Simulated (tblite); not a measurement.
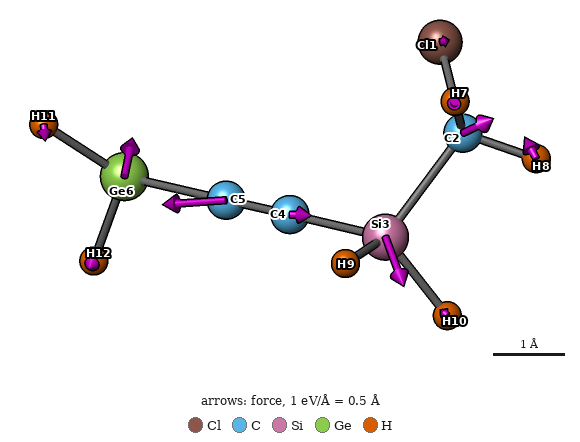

Starting geometry of C3H6ClGeSi (multiplicity 2) with the computed forces as purple arrows. A ball-and-stick model, seen at a tilt.

The calculation used tblite, GFN2-xTB geometry optimisation, gas phase. 

What follows when this structure is relaxed?

It isn't relaxed: the largest force vector, on C5, is 2.03 eV/Å. The final displacements have little in common with the starting forces (cosine between the two patterns 0.18). Cl1 moves most after the best rigid fit: 1.03 Å. By element the largest moves are Cl 1.03 Å, H 0.96 Å, Ge 0.27 Å, Si 0.16 Å, C 0.16 Å. Some distances before and after: Si3–C4 1.793 → 1.847 Å, C2–Si3 1.869 → 1.917 Å, C5–Ge6 1.878 → 1.913 Å, Si3–H10 1.484 → 1.463 Å. Among the angles between lasting bonds that change: C5–Ge6–H12 114.5° → 102.9°, H11–Ge6–H12 114.8° → 103.4°, C5–Ge6–H11 112.4° → 102.5°. Among other motions, groups turn about C2–Si3 by about 50°. The energy falls by 11.1 kcal/mol in 98 geometry steps. The run took 0.57 s on 1 thread of Arm Neoverse V2, on a shared host.
